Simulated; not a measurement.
**Al2CoN2Cl2: one geometry, two states**

Aim: solve Al2CoN2Cl2 (a stack of two films) from each of its saved states, at one geometry and mesh, and see which is lowest and how they differ.

Program: an electronic-structure code. Level of theory: DFT, r2SCAN, plane waves, PAW. These are calculated values, not measurements.

**1. The structure**

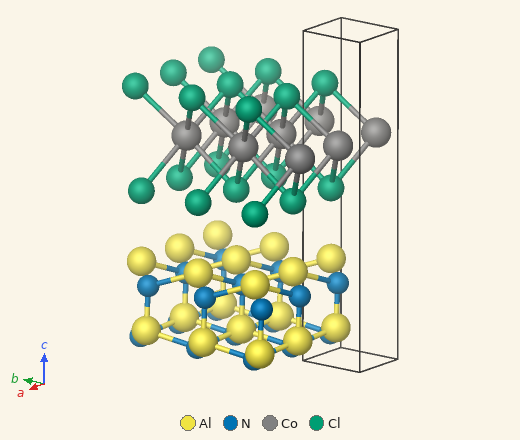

Viewed slightly off an axis; aluminium yellow, nitrogen blue, cobalt grey, chlorine teal. 3×3×1 cells are drawn.

Cell: a = 3.489 Å, b = 3.450 Å, c = 12.080 Å, α = 89.71°, β = 90.16°, γ = 120.17°. Nearest neighbours (Å): Al1: 4 N at 1.63 to 2.08; Al2: 3 N at 2.04 to 2.14; N3: 4 Al at 1.63 to 2.14; N4: 3 Al at 2.05 to 2.08; Co5: 6 Cl at 2.60 to 2.77; Cl6: 3 Co at 2.68 to 2.77; Cl7: 3 Co at 2.60 to 2.63.

Coordinates:

```
Al N Co Cl
1.0
     3.48908   -0.00632   -0.00499
    -1.73907   -2.97949    0.00882
    -0.01730   -0.02536   12.08029
Al N Co Cl
2 2 1 2
Direct
  0.84298 0.52442 0.11093
  0.48981 0.84630 0.29484
  0.82879 0.50113 0.24606
  0.50226 0.85402 0.06879
  0.29483 0.18655 0.69212
  0.97931 0.52289 0.53973
  0.63954 0.85952 0.83185
```

The states: A, no atom with a moment over 0.3 μB (no spin polarisation); B, Co5 up (collinear spin). Each run reads its own saved solution as saved_state.

**2. State A: the run**

Input file input.yaml:

```yaml
crystal:
  lattice:
    - [3.489084, -0.006318, -0.004986]
    - [-1.739069, -2.979492, 0.008823]
    - [-0.017303, -0.025363, 12.080286]
  atoms:
    - { symbol: Al, position: [0.842979, 0.524416, 0.110926] }
    - { symbol: Al, position: [0.489808, 0.846296, 0.294837] }
    - { symbol: "N", position: [0.828786, 0.501133, 0.24606] }
    - { symbol: "N", position: [0.502257, 0.854022, 0.068789] }
    - { symbol: Co, position: [0.294833, 0.186555, 0.692121] }
    - { symbol: Cl, position: [0.979312, 0.522888, 0.539734] }
    - { symbol: Cl, position: [0.639536, 0.859519, 0.831853] }
kpoints:
  mp_grid: { grid: [6, 6, 2], shift: [0.0, 0.5, 0.5] }
magnetization:
  spin_polarized: false
scf:
  occupations: { method: fermi_dirac }
  lower_state_search: "off"
  max_iter: 200
hamiltonian:
  pseudopotentials: { kind: paw }
  xc: r2scan
basis:
  ecutwfc: 500
  fft_grid_basis: typed
output:
  forces: true
  stress: true
  eigenvalues: true
  bader: true
  populations: true
  elf: true
  write_potential: true
  volumetric_format: npy
  dos:
    e_range: [-12, 8]
    de: 0.05
    projected: { site_lists: { Al: [Al], Cl: [Cl], Co: [Co], "N": ["N"] } }
checkpoint:
  read: saved_state
```

Standard output:

```text
Warning: RAYON_NUM_THREADS=1 ignored (pool sized by the plan → 1); use --threads N
Engine: dft, aarch64-unknown-linux-gnu
Pseudopotentials: kind: paw
Pseudopotential: Al, paw, valence charge 3, recommended cutoff 500 eV (meta_gga), Al.paw
Pseudopotential: N, paw, valence charge 5, recommended cutoff 500 eV (meta_gga), N.paw
Pseudopotential: Co, paw, valence charge 17, recommended cutoff 500 eV (meta_gga), Co.paw
Pseudopotential: Cl, paw, valence charge 7, recommended cutoff 500 eV (meta_gga), Cl.paw
Functional definition: r2SCAN
  parameter k0 = 0.174
  parameter k1 = 0.065
  parameter a1 = 4.9479
  exchange = r2scan_x(k0 = k0, k1 = k1, a1 = a1)
  correlation = r2scan_c
Crystal: 7 atoms, lattice volume = 125.715 Å³
Basis set: ecut = 500 eV, 3209 PW (Γ), exchange–correlation on 108×108×360 points (64 copies of the dense FFT grid, shifted against one another)
Bands: 31, of which v1, the nominal top of the filled ones, is band 24 counted from 1 (23 counted from 0)
Symmetry: 1 space group operations
Space group: P1 (ITA 1), of the structure as read, at distance tolerance 5.0e-5 Å
k-points: 36 of 72 (time reversal used)
Non-local potential: Al, projectors of the file, l = 0: 2, l = 1: 2, l = 2: 1
Non-local potential: N, projectors of the file, l = 0: 2, l = 1: 2, l = 2: 1
Non-local potential: Co, projectors of the file, l = 0: 3, l = 1: 2, l = 2: 3, l = 3: 1
Non-local potential: Cl, projectors of the file, l = 0: 2, l = 1: 2, l = 2: 2
PAW form: soft (Blöchl's): semilocal exchange-correlation on the pseudo side does not see the compensation charge
PAW frozen core: Al, regenerated for the run's functional (the file was generated under x = pbe(κ = 0.804, μ = 0.2195149727645171), c = pbe(β = 0.06672455060314922))
PAW frozen core: N, regenerated for the run's functional (the file was generated under x = pbe(κ = 0.804, μ = 0.2195149727645171), c = pbe(β = 0.06672455060314922))
PAW frozen core: Co, regenerated for the run's functional (the file was generated under x = pbe(κ = 0.804, μ = 0.2195149727645171), c = pbe(β = 0.06672455060314922))
PAW frozen core: Cl, regenerated for the run's functional (the file was generated under x = pbe(κ = 0.804, μ = 0.2195149727645171), c = pbe(β = 0.06672455060314922))
PAW one-centre angular grid: Al, 302 points (default); XC on 160 Gauss nodes
PAW one-centre angular grid: N, 302 points (default); XC on 160 Gauss nodes
PAW one-centre angular grid: Co, 590 points (default); XC on 160 Gauss nodes
PAW one-centre angular grid: Cl, 302 points (default); XC on 160 Gauss nodes
Initial density: read from a saved state, or passed on in memory by an earlier SCF of this step, an earlier step, the calling program or the single point that the run made first
Initial wavefunctions: pseudopotential atomic-orbital guess
Functional: x = r2scan, c = r2scan; τ floored in thin density (d = 2e-4 eV/Å³)
iter 1 solved again at ethr=6.71e-5 eV; its pass at ethr=3.10e-3 eV (dr2=3.15e-2 eV) is discarded
SCF iter   1: F=-9150.355542 eV  HF=-9150.246578 eV  |F-HF|=1.09e-1  |Δ(HF+E_count)|=         —  Δρ=4.51e-3  dr2=1.70e-2  dr2_τ=1.16e-2  ethr=6.71e-5  ⟨swp⟩=1.9  Hψ=7392  notcnv=0
preconditioner: auto → LDOS  [metal: Δε(μ)=0.012 eV  Ē_g=9.378 eV  σ=0.100 eV  W_gap=0.03  n_scr=26 (ndim 8)  ℏωp=20.7 eV  f_vac=0.023  D(μ)=7.22/eV (n_scr^D=66)  β→1.0]
SCF iter   2: F=-9150.372540 eV  HF=-9150.372835 eV  |F-HF|=2.95e-4  |Δ(HF+E_count)|=   1.26e-1  Δρ=7.40e-4  dr2=6.22e-4  dr2_τ=2.00e-4  ethr=3.62e-5  ⟨swp⟩=2.0  Hψ=2208  notcnv=0
SCF iter   3: F=-9150.372591 eV  HF=-9150.373023 eV  |F-HF|=4.31e-4  |Δ(HF+E_count)|=   1.88e-4  Δρ=7.70e-4  dr2=5.22e-4  dr2_τ=2.10e-5  ethr=1.32e-6  ⟨swp⟩=2.0  Hψ=2067  notcnv=0
SCF iter   4: F=-9150.372864 eV  HF=-9150.372916 eV  |F-HF|=5.14e-5  |Δ(HF+E_count)|=   1.07e-4  Δρ=1.63e-4  dr2=6.30e-5  dr2_τ=1.99e-6  ethr=1.11e-6  ⟨swp⟩=2.0  Hψ=1657  notcnv=0
SCF iter   5: F=-9150.372899 eV  HF=-9150.372915 eV  |F-HF|=1.58e-5  |Δ(HF+E_count)|=   1.11e-6  Δρ=1.32e-4  dr2=1.88e-5  dr2_τ=8.65e-7  ethr=1.34e-7  ⟨swp⟩=1.0  Hψ=1116  notcnv=0
SCF iter   6: F=-9150.372910 eV  HF=-9150.372913 eV  |F-HF|=2.88e-6  |Δ(HF+E_count)|=   2.09e-6  Δρ=7.19e-5  dr2=4.95e-6  dr2_τ=5.58e-7  ethr=4.00e-8  ⟨swp⟩=1.0  Hψ=1116  notcnv=0
SCF iter   7: F=-9150.372910 eV  HF=-9150.372913 eV  |F-HF|=3.57e-6  |Δ(HF+E_count)|=   7.53e-7  Δρ=5.57e-5  dr2=4.01e-6  dr2_τ=5.15e-8  ethr=1.05e-8  ⟨swp⟩=2.5  Hψ=1648  notcnv=0
SCF iter   8: F=-9150.372913 eV  HF=-9150.372913 eV  |F-HF|=5.25e-7  |Δ(HF+E_count)|=   1.01e-7  Δρ=1.87e-5  dr2=6.10e-7  dr2_τ=1.47e-8  ethr=8.54e-9  ⟨swp⟩=1.0  Hψ=1116  notcnv=0
SCF iter   9: F=-9150.372913 eV  HF=-9150.372913 eV  |F-HF|=1.00e-7  |Δ(HF+E_count)|=   1.99e-9  Δρ=8.15e-6  dr2=1.13e-7  dr2_τ=4.69e-9  ethr=1.30e-9  ⟨swp⟩=1.0  Hψ=1116  notcnv=0
SCF iter  10: F=-9150.372913 eV  HF=-9150.372913 eV  |F-HF|=2.02e-8  |Δ(HF+E_count)|=   7.97e-9  Δρ=4.09e-6  dr2=2.46e-8  dr2_τ=5.60e-10  ethr=2.13e-10  ⟨swp⟩=8.0  Hψ=6471  notcnv=0
SCF 1 converged in 10 iterations: F = -9150.372913 eV  dr2 = 2.46e-8
SCF converged after 10 iterations
Free energy (F): -9150.372913 eV
Harris-Foulkes:  -9150.372913 eV  (|F-HF|=2.02e-8)
Internal energy: -9150.152271 eV  (E = F + TS)
E sigma→0 (E₀):  -9150.262592 eV
Entropy (-TS):   -0.220642 eV (-31.520 meV/atom)
Fermi energy:    5.066035 eV
--- Per-component energies (eV) ---
  E_band       = -535.955297
  E_kinetic    = 1062.623328
  E_local      = -7150.372245  (includes V_loc(G=0)·N_el)
  E_nonlocal   = 637.776762
  E_hartree    = 3071.523518
  E_xc         = -548.101923
  E_vxc        = -715.740332  (∫ρ·V_xc dr)
  E_paw        = -4066.544384  (= ΣΔE_a)
  E_vpaw       = -553.901678  (= ΣTr[D̂ρ^β])
  E_aug_tail   = 0.000144  (compensation charges beyond the density's cutoff)
  E_vtau       = 40.610286  (kinetic-family band-sum trace: ∫τ·v_τ [+ j·A + Jᵃ·Aᵃ] dr)
  E_ewald      = -2156.310104
  E_core_change = -0.747365  (= ΣΔE_core)
  E_smearing   = -0.220642  (= −TS)
  E_closure    = -0.000000  (closes the sum)
  Σ components = -9150.372913   (vs F -9150.372913, Δ=0.00e0)
--- Forces (eV/Å), atoms counted from 1 ---
  atom   1  Al    -0.12971592    -0.08270749    -9.23212541
  atom   2  Al     0.11965975     0.15942993    -2.95916861
  atom   3  N     -0.16548321    -0.00966661    10.15827525
  atom   4  N      0.05657085    -0.01576605     2.51806077
  atom   5  Co    -0.01339345    -0.00211171     0.58150335
  atom   6  Cl     0.16665628    -0.06455893     1.36942394
  atom   7  Cl    -0.03430490     0.01538262    -2.43614501
  max |Σ_I F_I| component: 1.76e-4 eV/Å
--- Stress (GPa, compression-positive) ---
      -19.467497       0.354565       0.573083
        0.354561     -18.002782       0.220855
        0.573080       0.220859      -2.122895
  P = ⅓ Tr σ = -13.1977 GPa (-131.977 kbar)
--- Band table (eV; the first three rows and the last of 36) ---
  k-point 0: bands = ["-92.8954", "-54.8750", "-54.7810", "-54.7590", "-12.0045", "-11.5537", "-11.1242", "-8.3027", "-1.4266", "-0.2812", "0.8594", "1.2077", "1.3911", "2.1048", "2.1813", "2.5622", "2.7240", "3.5898", "3.8743", "3.9181", "4.0049", "4.2706", "4.4281", "5.0857", "5.1560", "5.9362", "8.3117", "9.5407", "10.3919", "11.8095", "11.9407"]
  k-point 1: bands = ["-92.8954", "-54.8750", "-54.7810", "-54.7590", "-12.0045", "-11.5537", "-11.1241", "-8.3027", "-1.4250", "-0.2920", "0.9268", "1.1426", "1.3946", "2.1066", "2.1809", "2.5614", "2.7248", "3.5837", "3.8783", "3.9169", "4.0021", "4.2745", "4.4286", "5.1005", "5.1579", "5.9252", "8.2973", "9.5547", "10.4048", "11.7700", "11.9649"]
  k-point 2: bands = ["-92.8953", "-54.8748", "-54.7824", "-54.7601", "-11.6600", "-11.2884", "-10.8880", "-8.0700", "-1.3253", "-0.3783", "0.1003", "0.8083", "0.9879", "1.1738", "1.4169", "1.9901", "2.3443", "2.8375", "3.6855", "3.9957", "4.0692", "4.1841", "4.6502", "5.1075", "5.1681", "6.1965", "8.8816", "9.4304", "10.9241", "11.5542", "12.4114"]
  k-point 35: bands = ["-92.8952", "-54.8747", "-54.7846", "-54.7602", "-11.2287", "-10.9729", "-10.6015", "-7.8082", "-1.9516", "-0.4617", "-0.3886", "0.1230", "0.2915", "0.7811", "1.2082", "1.6636", "1.9553", "2.0686", "3.6283", "3.8037", "4.1758", "4.2147", "4.6669", "5.1382", "5.3944", "6.4306", "8.2407", "9.3471", "10.3473", "10.8920", "12.1354"]
--- Löwdin populations: 7 sites ---
  site symbol       q [e]
     0     Al      1.9183
     1     Al      1.9835
     2      N      6.0119
     3      N      5.8616
     4     Co     16.1981
     5     Cl      7.4426
     6     Cl      7.2872
  spilling = 0.006315 (of n_electrons = 47.000000)
--- Bader charges: 7 sites ---
  site symbol  charge [e]  shift [e]
     0     Al      2.4518     0.0017
     1     Al      2.2004     0.0008
     2      N     -2.4198     0.0023
     3      N     -2.0140     0.0002
     4     Co      0.9408     0.0048
     5     Cl     -0.6770     0.0017
     6     Cl     -0.4822     0.0030
  estimated error of the sums over rays = 3.6e-4 e
```

Run time: 2.3 min. Hardware: 1 thread of an Arm CPU, shared host; peak memory 0.65 GiB.

**3. What state A looks like**

Counts of states in windows (eV from the Fermi level; tetrahedra), total and projected:

| from | to | total | Al s | Al p | Cl p | Co d | N p |
| --- | --- | --- | --- | --- | --- | --- | --- |
| -8.0 | -7.0 | 0.09 | 0.02 | 0.01 | 0.00 | 0.00 | 0.05 |
| -7.0 | -6.0 | 1.91 | 0.45 | 0.20 | 0.12 | 0.00 | 1.06 |
| -6.0 | -5.0 | 3.75 | 0.15 | 0.34 | 1.45 | 0.06 | 1.43 |
| -5.0 | -4.0 | 5.40 | 0.07 | 0.33 | 3.06 | 0.20 | 1.54 |
| -4.0 | -3.0 | 5.48 | 0.02 | 0.07 | 4.37 | 0.50 | 0.41 |
| -3.0 | -2.0 | 3.10 | 0.17 | 0.21 | 1.32 | 0.20 | 1.13 |
| -2.0 | -1.0 | 4.96 | 0.07 | 0.26 | 0.18 | 3.09 | 1.27 |
| -1.0 | 0.0 | 5.33 | 0.04 | 0.26 | 0.15 | 2.90 | 1.85 |
| 0.0 | 1.0 | 4.10 | 0.05 | 0.11 | 0.65 | 2.91 | 0.32 |
| 1.0 | 2.0 | 1.89 | 0.52 | 0.57 | 0.12 | 0.08 | 0.44 |
| 2.0 | 3.0 | 0.00 | 0.00 | 0.00 | 0.00 | 0.00 | 0.00 |
| 3.0 | 4.0 | 2.00 | 0.08 | 0.61 | 0.19 | 0.01 | 0.19 |
| 4.0 | 5.0 | 2.00 | 0.10 | 0.55 | 0.19 | 0.00 | 0.12 |

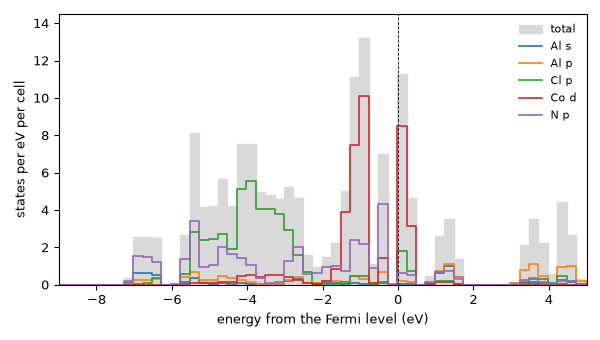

Total and projected density of states, in bins of 0.25 eV.

Gathered by element (positive charge: electrons given up): Löwdin charges also hold the electrons that the projection spills.

| element | atoms | Bader charge (e) | Bader volume (Å³) | Löwdin charge (e) |
| --- | --- | --- | --- | --- |
| Al | 2 | +2.20 to +2.45 | 4.7 to 9.1 | +1.02 to +1.08 |
| N | 2 | -2.42 to -2.01 | 21.1 to 23.0 | -1.01 to -0.86 |
| Co | 1 | +0.94 | 13.7 | +0.80 |
| Cl | 2 | -0.68 to -0.48 | 26.2 to 27.9 | -0.44 to -0.29 |

Löwdin charges rest on a small set of atomic orbitals that misses 0.6 % of the electrons, so they need not add up to the cell's charge and can differ from Bader's even in sign.

[end of part 1 of 2]
